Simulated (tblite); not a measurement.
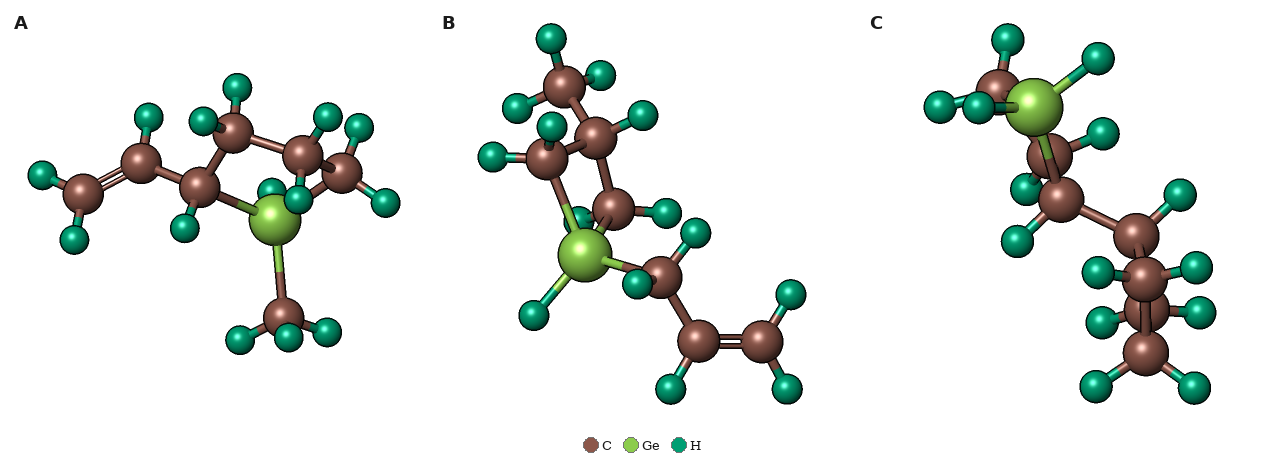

Source: calculation with tblite.

**Match each picture to its SMILES.**
(1) C1CC([C@@H]2C[CH2][GeH2]2)C1
(2) C=C[CH2][Ge@H]1[CH2][C@H](C)[CH2]1
(3) C=C[C@@H]1CC[CH2][Ge@H]1[CH3]

A is (3), B is (2), C is (1).

Time and hardware: 3 timed runs behind this (inputs of 22 atoms) needed 1.6 s of wall time each, on one thread of Arm Neoverse N1. The hosts were shared with other jobs, which can slow a run.
